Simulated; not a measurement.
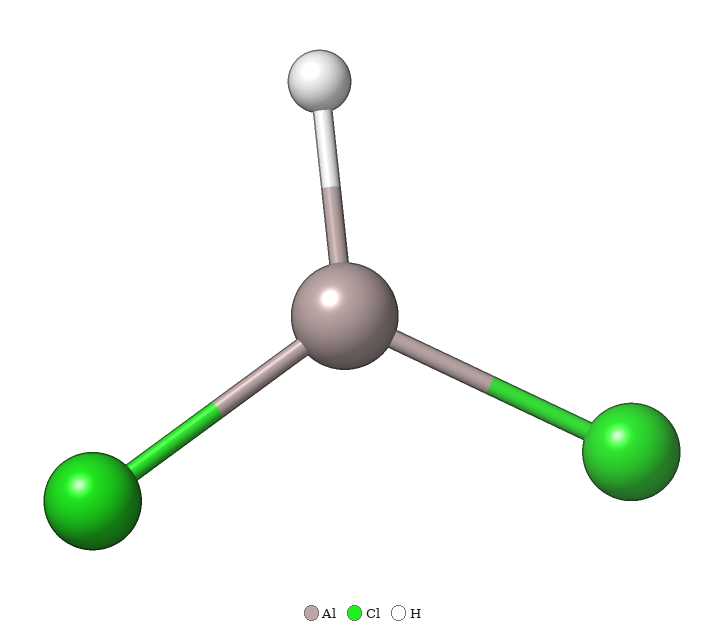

The computed structure is the end point of a PBE0-D4/def2-TZVP optimisation.

Describe the molecule.

The molecule is AlCl₂H. This geometry has C2v symmetry. All atoms lie on one plane. Coordination: 1 Al trigonal planar.

The PBE0-D4/def2-TZVP relaxation behind this (4 atoms in its input) took 3 s on 4 threads of AMD EPYC 7R13. The host was shared, and the program was a development build.
